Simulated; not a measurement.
# Frequency calculation of SiHCl$_{2}$O

The run: frequency calculation of SiHCl$_{2}$O, multiplicity 2, SMILES [O][SiH](Cl)Cl. Method and program: B3LYP/6-31G*, UKS.

The geometry was optimised with B3LYP/6-31G*. Figures and captions count atoms from 1; the log counts them from 0 in places.

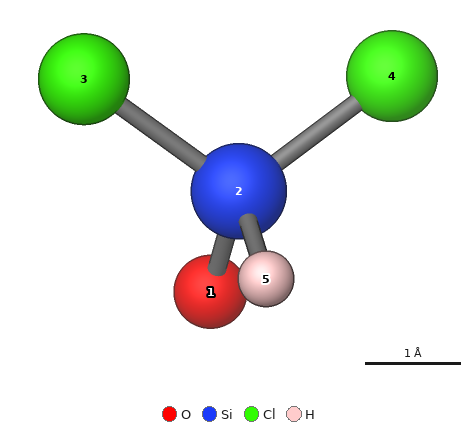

*The input geometry (ball-and-stick view, seen at a tilt; atoms are numbered from 1 in the order of the input).*

### Input
```yaml
basis:
  gaussian:
    orbitals: "6-31G*"
crystal:
  periodic: [false, false, false]
  atoms:
    - {symbol: O, position_ang: [0.091899, -0.727313, 1.535681]}
    - {symbol: Si, position_ang: [0.086149, -0.041675, 0.017824]}
    - {symbol: Cl, position_ang: [-0.519683, 1.920466, 0.064376]}
    - {symbol: Cl, position_ang: [-1.117152, -1.075733, -1.286779]}
    - {symbol: H, position_ang: [1.508587, -0.149345, -0.372403]}
magnetization:
  spin_polarized: true
  initial_magnetization: 1
hamiltonian:
  xc: {name: B3LYP}
phonons:
  temperatures:
    t_min: 298.15
    t_max: 298.15
    t_step: 1
```

Launch command:
```bash
dft run molecule.yaml --threads 1 --pin off --max-ram 3480MiB --events-out events.jsonl --progress --plain --runs-dir runs
```

### Output
```
Functional definition: B3LYP
  name "B3LYP"
  parameter a0 = 0.2
  parameter ax = 0.72
  parameter ac = 0.81
  exchange = (1 - a0 - ax)*slater_x + ax*b88_x + a0*exact_x
  correlation = (1 - ac)*vwn_rpa_c + ac*lyp_c
720 factors; integrals over basis functions are off by at most 6.5e-4 eV
mean field evaluation 1: about -34974.7708 eV, gradient 4.7e1 eV
mean field evaluation 2: about -34805.4149 eV, gradient 1.4e2 eV
mean field evaluation 4: about -34986.7631 eV, gradient 1.1e1 eV
mean field evaluation 8: about -34987.3235 eV, gradient 2.8e-1 eV
mean field evaluation 16: about -34987.3365 eV, gradient 7.0e-4 eV
mean field evaluation 32: about -34987.1668 eV, gradient 2.5e-1 eV
mean field -34987.33646493 eV, -1285.7608998178 hartree, gradient 2.5e-6 eV, S^2 0.753104; 3 other end points of the search recorded, 0 dependent functions left out
the calculation of the forces begins
reference -34987.33668170 eV, -1285.7609077838 hartree; 29, 28 occupied and 45, 46 virtual orbitals, 720 factors
these checks for a lower state are left out or cut short: stability, starts, cluster_reference, orbital_swaps, neighbouring_geometries, increment
720 factors; integrals over basis functions are off by at most 6.5e-4 eV
mean field -34987.33637897 eV, -1285.7608966586 hartree, gradient 2.0e-6 eV, S^2 0.753110; 0 other end points of the search recorded, 0 dependent functions left out
[... from here on the field's lines of each further geometry are left out, up to the last ...]
the calculation of the forces begins
reference -34987.33665099 eV, -1285.7609066552 hartree; 29, 28 occupied and 45, 46 virtual orbitals, 720 factors
these checks for a lower state are left out or cut short: stability, starts, cluster_reference, orbital_swaps, neighbouring_geometries, increment
720 factors; integrals over basis functions are off by at most 6.5e-4 eV
mean field evaluation 160: about -34987.3364 eV, gradient 3.0e-2 eV
mean field -34987.33643387 eV, -1285.7608986764 hartree, gradient 2.0e-6 eV, S^2 0.753099; 0 other end points of the search recorded, 0 dependent functions left out
the calculation of the forces begins
reference -34987.33665062 eV, -1285.7609066418 hartree; 29, 28 occupied and 45, 46 virtual orbitals, 720 factors
Total energy: -34987.33668170 eV, -1285.7609077838 hartree
Atom 0 at     0.091899    -0.727313     1.535681 Å, force     0.000048     0.000009    -0.000041 eV/Å
Atom 1 at     0.086149    -0.041675     0.017824 Å, force    -0.000200     0.000048    -0.000018 eV/Å
Atom 2 at    -0.519683     1.920466     0.064376 Å, force     0.000014    -0.000163    -0.000046 eV/Å
Atom 3 at    -1.117152    -1.075733    -1.286779 Å, force     0.000072     0.000128     0.000085 eV/Å
Atom 4 at     1.508587    -0.149345    -0.372403 Å, force     0.000067    -0.000022     0.000020 eV/Å
Dipole moment:     0.208732     0.018877    -0.134160 e Å
Vibrations: 153.35 184.41 252.09 501.01 579.42 710.89 760.52 890.25 2281.73 cm⁻¹, zero-point energy 0.391397 eV
```

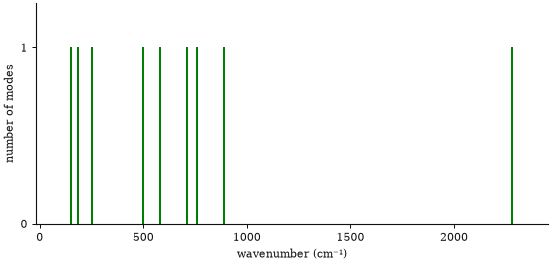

*Harmonic vibrational wavenumbers from the force constants; neighbouring modes closer than 10 cm⁻¹ are counted in one stick.*

9 modes from 153 to 2282 cm⁻¹, none imaginary.

### Results in brief

- outcome: converged
- total energy: −1285.760908 hartree
- basis functions: 74
- largest force: 0.000 eV/Å
- ⟨S²⟩: 0.753
- zero-point energy: 0.014384 hartree
- dipole moment: 1.20 D
- wavenumbers, lowest and highest: 153 and 2282 cm⁻¹
- hardware: 1 thread of Arm Neoverse V1, 112 GiB of memory available, shared host
- wall time: 76 s
- peak memory: 0.21 GiB
